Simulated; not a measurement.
# Calculations on ZnHOClF

### Relaxation

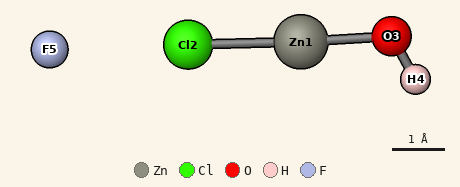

This is the input geometry for a relaxation of ZnHOClF (multiplicity 2). A ball-and-stick model, seen at a tilt.

The run was meant to prepare an end point of a later path (reaction) calculation, from a guessed geometry; whether the relaxed structure still is that end point isn't judged here.

Theory: UKS BHLYP-D4/def2-mTZVP.

The input:
```yaml
crystal:
  periodic: [false, false, false]
  atoms:
    - { symbol: Zn, position_ang: [0.014403, -0.051878, -0.05902] }
    - { symbol: Cl, position_ang: [0.000755, -0.00272, 2.139957] }
    - { symbol: O, position_ang: [0.007857, -0.0283, -1.832024] }
    - { symbol: H, position_ang: [0.240548, -0.866428, -2.227949] }
    - { symbol: F, position_ang: [-0.008864, 0.031926, 4.841936] }
magnetization:
  spin_polarized: true
  initial_magnetization: 1
basis:
  gaussian: { orbitals: def2-mTZVP }
hamiltonian:
  xc: { name: BHLYP }
  dispersion: d4
relax:
  f_tol: 0.03
  max_steps: 50
output:
  orbitals: {}
```

Run as
```bash
dft run input.yaml --threads 4 --pin off --max-ram 5120MiB --backend cpu --events-out ev --progress --plain --runs-dir out
```

Q: Predict the outcome.

A: The energy falls by 1.55 kcal/mol in 4 geometry steps. The largest force component goes from 1.3 to 0.014 eV/Å. The atom that moves furthest after the best rigid fit is Cl2 (0.077 Å). By element the largest moves are Cl 0.077 Å, F 0.058 Å, H 0.031 Å, Zn 0.029 Å, O 0.027 Å. Near-neighbour distances that change, for instance: Zn1–Cl2 2.200 → 2.106 Å. Bond angles that change, for instance: Zn1–O3–H4 113.7° → 116.9°. The run took 15 s on 4 threads of AMD EPYC 9R45 96-Core Processor (Zen 5) (shared host), peak memory 0.39 GiB.

History of the run:

| step | E − E(0), kcal/mol | largest force component, eV/Å |
| --- | --- | --- |
| 0 | 0.00 | 1.2638 |
| 1 | -1.35 | 0.4161 |
| 2 | -1.50 | 0.1183 |
| 3 | -1.54 | 0.1452 |
| 4 | -1.55 | 0.0140 |

The structure at the end:

```xyz
5

Zn    0.0199   -0.0718   -0.0392
Cl   -0.0040    0.0143    2.0650
O     0.0111   -0.0399   -1.8083
H     0.2364   -0.8516   -2.2549
F    -0.0088    0.0315    4.9003
```

After the run, drawn alike:

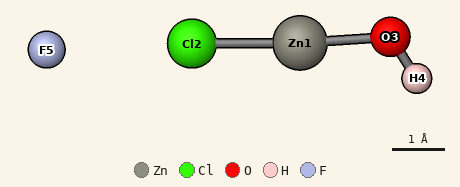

Limits of the set-up: the start holds two separate molecules, 2.7 Å apart at their closest, whose relative position is a soft coordinate.

### Relaxation

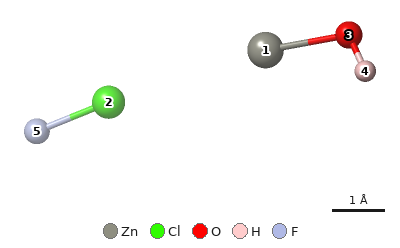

ZnHOClF (multiplicity 2), before the relaxation. Style: ball-and-stick. Shown at a tilt.

The run was meant to prepare an end point of a later path (reaction) calculation, from a guessed geometry; whether the relaxed structure still is that end point isn't judged here.

Computed with UKS BHLYP-D4/def2-mTZVP.

Input file:
```yaml
crystal:
  periodic: [false, false, false]
  atoms:
    - { symbol: Zn, position_ang: [-0.037716, 0.135848, -0.339207] }
    - { symbol: Cl, position_ang: [-0.022846, 0.082286, 3.094275] }
    - { symbol: O, position_ang: [0.027878, -0.100415, -2.139984] }
    - { symbol: H, position_ang: [0.272038, -0.979849, -2.424996] }
    - { symbol: F, position_ang: [0.015345, -0.05527, 4.672812] }
magnetization:
  spin_polarized: true
  initial_magnetization: 1
basis:
  gaussian: { orbitals: def2-mTZVP }
hamiltonian:
  xc: { name: BHLYP }
  dispersion: d4
relax:
  f_tol: 0.03
  max_steps: 50
output:
  orbitals: {}
```

Command:
```bash
dft run input.yaml --threads 4 --pin off --max-ram 5120MiB --backend cpu --events-out ev --progress --plain --runs-dir out
```

### Where does the relaxation end?

F5 moves most after the best rigid fit: 2.51 Å. Largest moves by element: F 2.51 Å, Cl 1.51 Å, Zn 1.20 Å, O 1.10 Å, H 0.81 Å. Near-neighbour distances that change, for instance: Zn1–F5 5.016 → 1.779 Å, Cl2–F5 1.585 → 2.521 Å, Zn1–Cl2 3.434 → 2.652 Å, Zn1–O3 1.817 → 1.771 Å. New bonds form, among them: Zn1–Cl2 (3.43 → 2.65 Å), Zn1–F5 (5.02 → 1.78 Å). Bonds break, among them: Cl2–F5 (1.58 → 2.52 Å). After 28 geometry steps the energy has fallen by 308.9 kJ/mol. Largest force component: 2.7 eV/Å at the start, 0.014 eV/Å at the end.

Step by step:

```tsv
step	E − E(0), kJ/mol	largest force component, eV/Å
0	0.00	2.7101
1	-12.77	2.2569
2	-30.45	2.7685
3	-86.04	4.2235
4	-178.83	3.0426
5	-217.40	1.4504
6	-229.12	0.6628
7	-233.78	0.2441
8	-236.00	0.1674
9	-236.77	0.0558
10	-237.96	0.0983
11	-239.23	0.1071
12	-240.91	0.1047
13	-242.82	0.1063
14	-244.87	0.1117
15	-247.30	0.1255
16	-250.50	0.1583
17	-255.13	0.2305
18	-264.02	0.3920
19	-281.19	0.6458
20	-285.37	0.5363
21	-285.95	1.8610
22	-297.29	0.3988
23	-303.70	0.2773
24	-306.34	0.6977
25	-307.45	0.5532
26	-308.85	0.1520
27	-308.92	0.0970
28	-308.94	0.0138
```

Final geometry:

```xyz
5

Zn    0.1273   -0.4586    0.6855
Cl   -0.3928    1.4150    2.4891
O     0.0207   -0.0746   -1.0402
H     0.2188   -0.7881   -1.6414
F     0.2807   -1.0112    2.3700
```

After the run, drawn alike:

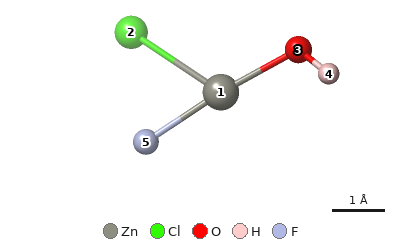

Limits of the set-up: the start holds two separate molecules, 3.4 Å apart at their closest, whose relative position is a soft coordinate.

### Path

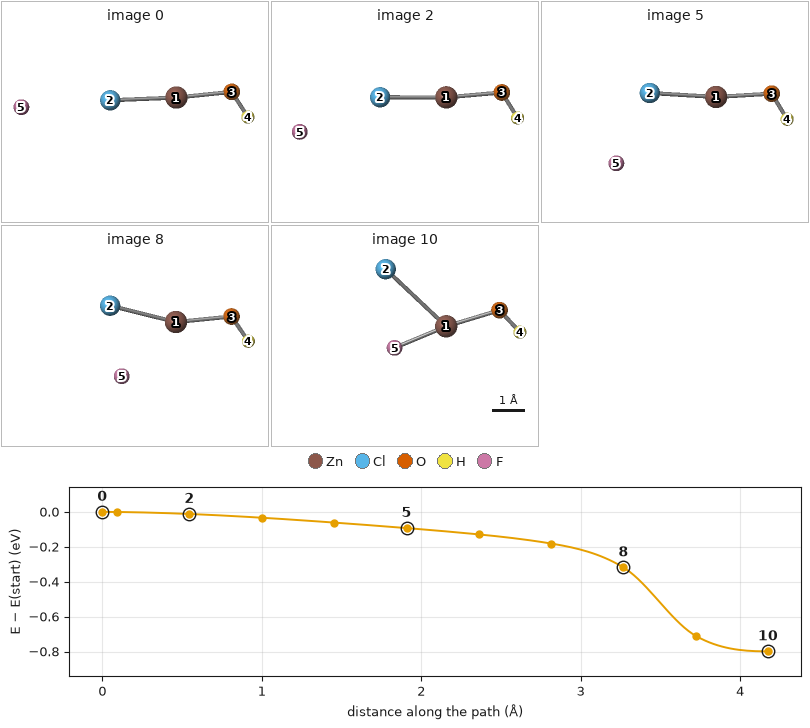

NEB run on ZnHOClF (multiplicity 2), made up at the start of ZnHOCl and F. Images are numbered from 0 (start) to 10 (end). The picture is a ball-and-stick view, seen at a tilt.

Level of theory: UKS BHLYP-D4/def2-mTZVP. Settings: 9 movable images; climbing image; force threshold 0.05 eV/Å; iteration limit 60; starting path through a guess of the saddle point.

Q: Read off the barrier and say what moves.

A: Forming: Zn1–F5 (4.94 → 1.78 Å). No barrier shows: the energy is highest at the start, and the end lies 0.80 eV below the start. The band converged in 12 iterations. The largest component of the band force went from 11 to 0.031 eV/Å.

Limits of the set-up: the start holds two separate molecules, 2.8 Å apart at their closest, whose relative position is a soft coordinate.

The run took 2.6 min on 4 threads of AMD EPYC 9R45 96-Core Processor (Zen 5) (shared host), peak memory 0.4 GiB.
